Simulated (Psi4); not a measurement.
BH₃ (charge −1): single-point calculation

System: BH₃, charge −1, multiplicity 2, SMILES [BH3-].
Method: CISDTQ/6-31G, ROHF (Psi4 1.11).

The geometry comes from this level: GFN2-xTB.

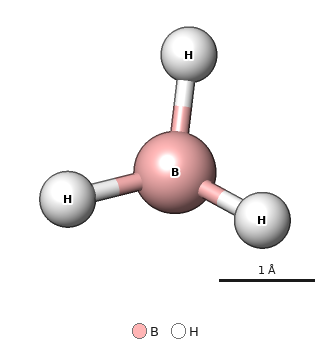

Figure 1. The input geometry (ball-and-stick view, seen at a tilt). Bond lengths as drawn: B–H 1.25 Å.

Input file (job.py)
```python
import psi4

psi4.set_memory('1600 MB')
psi4.set_num_threads(1)
psi4.core.set_output_file('output.dat', False)

mol = psi4.geometry("""
-1 2
B
H 1 1.25351
H 1 1.253579 2 111.51224
H 1 1.25401 2 111.527 3 125.32625
""")

psi4.set_options({
    'reference': 'rohf',
    'scf_type': 'pk',
    'freeze_core': True,
    'num_roots': 2,
    'calc_s_squared': True,
    's_orthogonalization': 'canonical',
    'screening': 'density',
    'level_shift': 5.0,
    'maxiter': 60,
})

e = psi4.energy('cisdtq/6-31G')
print('E =', round(e, 9))
for k, v in sorted(psi4.core.scalar_variables().items()):
    print(f'{k:45s} {v:18.10f}')
```

Hardware: 1 thread of INTEL XEON PLATINUM @ 2.30GHz (Emerald Rapids), 24 GiB of memory available, shared host.

Launch command:
```bash
python job.py
```

What the program printed
```
=> Loading Basis Set <=

    Name: 6-31G
    Role: ORBITAL
    Keyword: BASIS

         ---------------------------------------------------------
                                   SCF
                             ROHF Reference
                        1 Threads,   1525 MiB Core
         ---------------------------------------------------------

  ==> Geometry <==

    Molecular point group: c1
    Full point group: C1

    Geometry (in Angstrom), charge = -1, multiplicity = 2:

       Center              X                  Y                   Z               Mass
    ------------   -----------------  -----------------  -----------------  -----------------
         B           -0.068353707132    -0.035315421401    -0.023964435502    11.009305360000
         H           -0.068353707132    -0.035315421401     1.229545564498     1.007825032230
         H           -0.068353707132     1.130938327428    -0.483651832092     1.007825032230
         H            0.883391422139    -0.709843385085    -0.484110407143     1.007825032230

  Running in c1 symmetry.

  Rotational constants: A =      6.75522  B =      6.75015  C =      3.89389 [cm^-1]
  Rotational constants: A = 202516.27072  B = 202364.27308  C = 116735.88306 [MHz]
  Nuclear repulsion =    7.097351901214964

  Charge       = -1
  Multiplicity = 2
  Electrons    = 9
  Nalpha       = 5
  Nbeta        = 4

  ==> Algorithm <==

  SCF Algorithm Type is PK.
  DIIS enabled.
  MOM disabled.
  Fractional occupation disabled.
  Guess Type is SAD.
  Energy threshold   = 1.00e-08
  Density threshold  = 1.00e-08
  Integral threshold = 1.00e-12

  ==> Primary Basis <==

  Basis Set: 6-31G
    Blend: 6-31G
    Number of shells: 11
    Number of basis functions: 15
    Number of Cartesian functions: 15
    Spherical Harmonics?: false
    Max angular momentum: 1
```

Standard output
```
Traceback (most recent call last):
  [frames left out]
RuntimeError:
Fatal Error: SCREENING=DENSITY has not been implemented for PK.
```

Outcome

- outcome: refused by the program

What went wrong

Settings chosen away from the usual ones: s_orthogonalization set to canonical; screening set to density; level_shift set to 5.0. The program refused the input: “Fatal Error: SCREENING=DENSITY has not been implemented for PK.”

Cost: the Psi4 run behind this (4 atoms in its input) lasted 0.86 s of wall time on one thread of Intel Xeon Platinum 8581C (Emerald Rapids). The machine was shared with other jobs.
